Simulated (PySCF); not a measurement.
# C$_{2}$H$_{3}$IS$_{2}$, SMILES `CI.S=C=S`: electronic structure

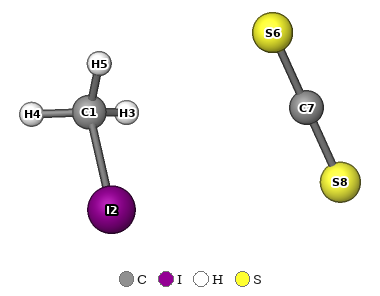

The molecule, with its atoms numbered as below. The pair's geometry is semi-empirical, so its contact may be too short or too long.

Coordinates in Å:

```
C1      -1.0655    1.4165   -1.1029
I2      -1.5562   -0.2346    0.1710
H3      -0.3705    1.0680   -1.8565
H4      -1.9795    1.7734   -1.5602
H5      -0.6131    2.1896   -0.4950
S6       2.3672    1.4785    0.3981
C7       2.4163   -0.0311    0.0426
S8       2.4663   -1.5354   -0.3225
```

### 1. Bonding charge

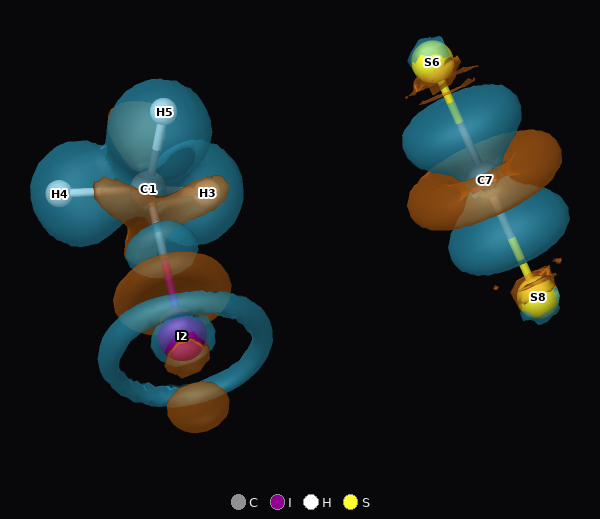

Deformation density (molecule less spherical, spin-averaged free atoms at the same positions), surfaces at ±0.06 e/Å³; light blue: gain, orange: loss.

PySCF calculation, PBE0/def2-TZVP, gas phase; geometry: GFN2-xTB. Core potentials replace the inner electrons of I; spin–orbit coupling isn't included.

**Describe the bonding that the map shows.**

C1–H5: +0.76 e/Å³ at the bond critical point (bond length 1.08 Å, Mayer order 1.0). C1–H4: +0.76 e/Å³ at the bond critical point (bond length 1.08 Å, Mayer order 1.0). C1–H3: +0.76 e/Å³ at the bond critical point (bond length 1.08 Å, Mayer order 1.0). C7–S8: +0.17 e/Å³ at the bond critical point (bond length 1.55 Å, Mayer order 2.1). S6–C7: +0.17 e/Å³ at the bond critical point (bond length 1.55 Å, Mayer order 2.1). C1–I2: +0.12 e/Å³ at the bond critical point (bond length 2.14 Å, Mayer order 1.0). In all, 1.7 electrons gather in the regions of gain relative to the promolecule. A small or negative value marks a very polar bond, one between electron-rich atoms, whose free-atom densities already overlap strongly, a long bond to a heavier atom, or a closed-shell contact such as a hydrogen bond.

### 2. Bond critical points

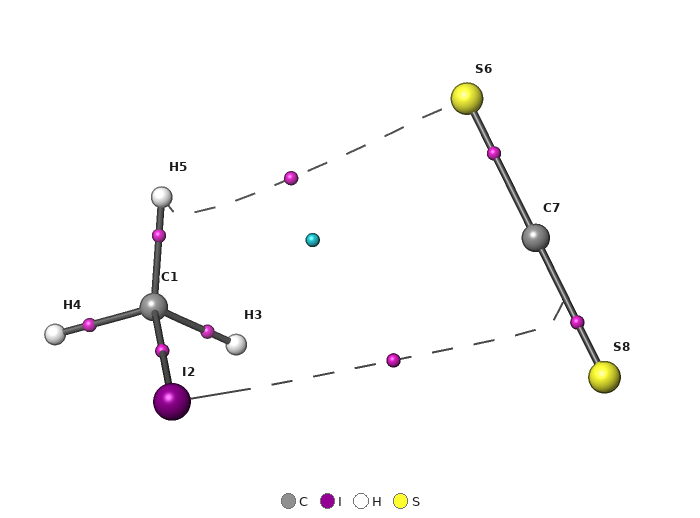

Molecular graph of the electron density (QTAIM): bond paths, bond critical points (magenta), ring points (cyan, if any); weak paths are dashed.

**How many critical points of each kind are there, and does the count close?**

8 nuclei, 8 bond, 1 ring and 0 cage critical points: 8 − 8 + 1 − 0 = 1, as the Poincaré–Hopf relation requires.

**Tabulate density, Laplacian, ellipticity and energy density at the bond critical points (atomic units).**

```csv
bond,length (Å),ρ (a.u.),∇²ρ (a.u.),ε,H (a.u.)
C1–H5,1.083,0.286,−1.01,0.01,−0.291
C1–H4,1.083,0.286,−1.01,0.01,−0.291
C1–H3,1.083,0.285,−1.01,0.01,−0.291
C7–S8,1.549,0.256,+0.34,0.00,−0.313
S6–C7,1.552,0.255,+0.32,0.00,−0.311
C1–I2,2.142,0.119,−0.06,0.00,−0.059
H5–S6,3.191,0.005,+0.02,0.28,+0.001
I2–C7,3.980,0.004,+0.01,3.01,+0.001
```

**What kind of interaction is C1–H4?**

Shared-shell (covalent): ρ = 0.286, ∇²ρ = −1.01, H = −0.291 a.u.

**Are there bond paths between atoms that aren't covalently bonded?**

Yes: H5–S6 (3.19 Å, ρ = 0.005); I2–C7 (3.98 Å, ρ = 0.004).

### 3. Local ionisation energy

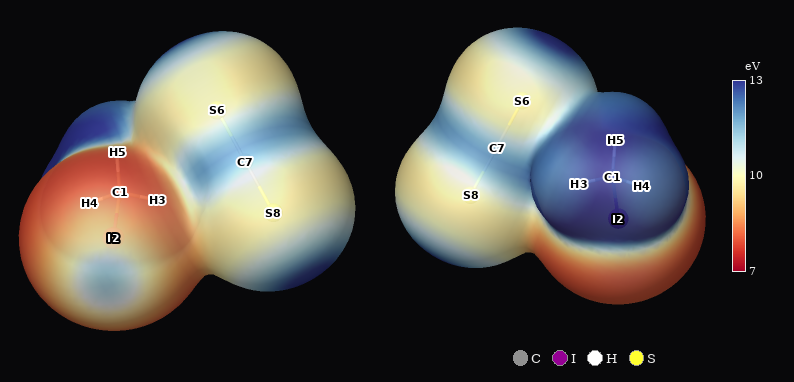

Average local ionisation energy on the surface of electron density 0.001 a.u. (back view left, front view right).

**Locate the minima of the map.**

The lowest value is 7.9 eV, 2.5 Å from I2, and at like points elsewhere. Further minima include 9.6 eV, 2.2 Å from S6. For comparison, the highest occupied orbital lies at −7.2 eV.

### 4. Weak contacts

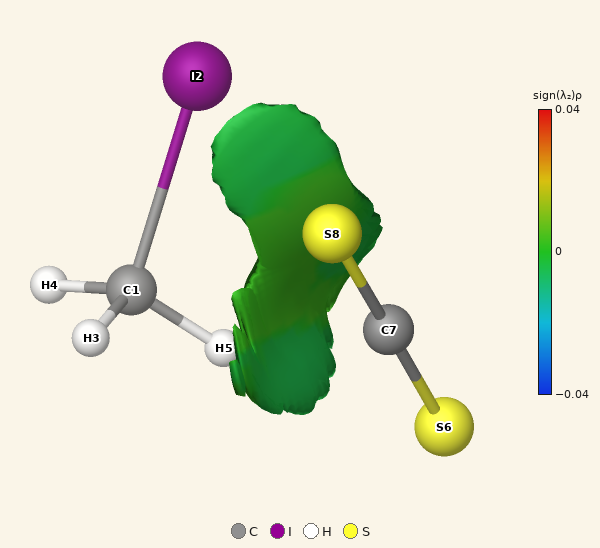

Non-covalent interaction surfaces between the fragments (reduced density gradient s = 0.6, coloured by sign(λ₂)ρ in a.u.; trimmed to the region between the fragments where ρ is under 0.06 a.u.). Fragment A: H3CI (atoms 1–5); fragment B: CS2.

Computed with PySCF, PBE0/def2-TZVP, geometry: GFN2-xTB. Core potentials replace the inner electrons of I; spin–orbit coupling isn't included.

**How strongly are they bound?**

The counterpoise-corrected interaction energy of the frozen fragments is +0.1 kcal/mol without dispersion correction and −2.0 kcal/mol with D3(BJ). The pair geometry is semi-empirical, not a minimum at this level.

### 5. Binding density

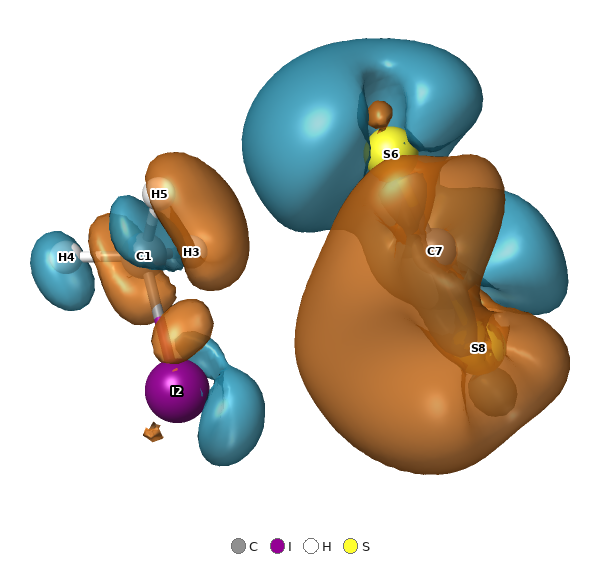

Density of the complex less the densities of the two fragments at the same geometry, ±0.0004 e/Å³ (light blue: gain, orange: loss). Fragment A: H3CI (atoms 1–5); fragment B: CS2.

**How is the density rearranged on binding?**

Hirshfeld charges show almost no net transfer (under 0.005 e). By Hirshfeld charges, electrons gather most on S6 (−0.011 e) and leave S8 most (+0.011 e); 0.03 e is displaced in all, which induces a dipole of 0.23 D.

Of two timed runs behind this (inputs of 8 atoms), the shorter took 78 s of wall time and the longer 2.6 min, on one thread of AMD EPYC (Zen 3). The hosts were shared with other jobs.
